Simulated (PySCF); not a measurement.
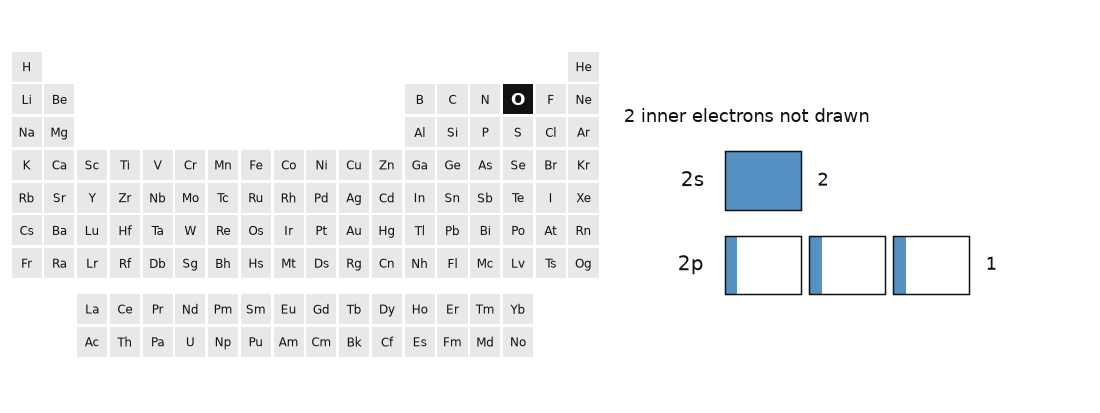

Figure 1. Left, the place of oxygen in the periodic table; right, the outer shells of the nominal configuration: a box for each of the 2l + 1 orbitals, shaded by the share of the shell that is filled, with the electron count at the right.

# Atomic calculation, with input and output: O³⁺

- system: O³⁺, configuration 1s2 2s2 2p1, multiplicity 2.
- method: unrestricted BHandHLYP, dyall-acv3z, spin-free X2C-1e, Gaussian nucleus (PySCF)

### Input file
```python
from pyscf import gto, scf, dft, mp, cc
import basis_set_exchange as bse
mol = gto.M(atom="O 0 0 0", charge=3, spin=1, symmetry="D2h",
            basis=gto.basis.parse(bse.get_basis("dyall-acv3z", elements=["O"], fmt="nwchem", header=False)),
            nucmod="G")
mf = dft.UKS(mol, xc="BHANDHLYP").sfx2c1e()
mf.irrep_nelec = {'Ag': (2, 2), 'B2u': (1, 0)}
mf.kernel()
```

The script is an equivalent of what the driver set up; the driver started from orbitals of its own, so the log can be shorter than this script's would be, and it computed the properties (radii, ⟨L²⟩, response) afterwards. It held the occupations shell by shell, which the script's counts by irreducible representation don't always enforce.

Hardware: 1 CPU thread, shared host.

The run was one of a batch that the task file lists, launched with:
```bash
OMP_NUM_THREADS=1 python <driver script> TASK.json OUT
```

### Output (extracts)
```
damping factor = 0
level_shift factor = 0
DIIS = <class 'pyscf.scf.diis.CDIIS'>
diis_start_cycle = 1
diis_space = 10
diis_damp = 0
SCF conv_tol = 1e-09
SCF conv_tol_grad = None
number electrons alpha = 3  beta = 2
XC functionals = BHANDHLYP
    A. D. Becke.,  J. Chem. Phys. 98, 1372 (1993)
    Defined through Gaussian implementation.
cycle= 1 E= -71.3058134469961  delta_E= -0.00327  |g|= 0.0149  |ddm|= 0.035
cycle= 2 E= -71.3058664281329  delta_E= -5.3e-05  |g|= 0.00216  |ddm|= 0.00363
cycle= 3 E= -71.3058677533003  delta_E= -1.33e-06  |g|= 6.68e-05  |ddm|= 0.000653
cycle= 4 E= -71.3058677544885  delta_E= -1.19e-09  |g|= 3.09e-06  |ddm|= 2.25e-05
cycle= 5 E= -71.3058677544901  delta_E= -1.58e-12  |g|= 2.32e-07  |ddm|= 1.07e-06
converged SCF energy = -71.3058677544901  <S^2> = 0.75162426  2S+1 = 2.0016236
```

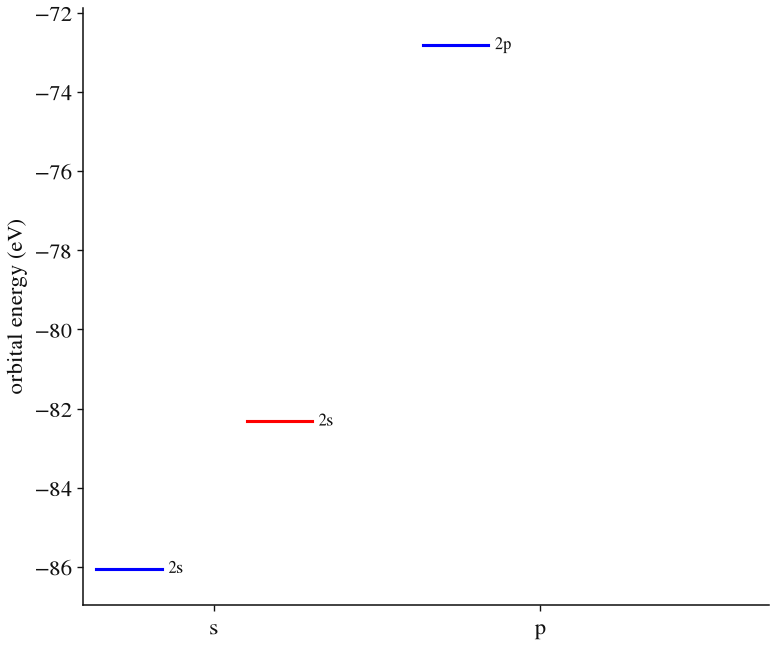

Figure 2. Orbital energies of the mean field, from the top down to −86.0 eV, by angular momentum, α spin at the left of each column and β at the right; ×n counts the orbitals under one label. The highest filled orbital is 2p α at −72.8 eV, the lowest empty one p α at −59.8 eV.

### Results in brief

```
      quantity                     value
       outcome                 converged
  total energy        −71.305868 hartree
          ⟨S²⟩                     0.752
          ⟨L²⟩                      2.00
SCF iterations                         5
      CPU time  0.76 s (integrals apart)
```
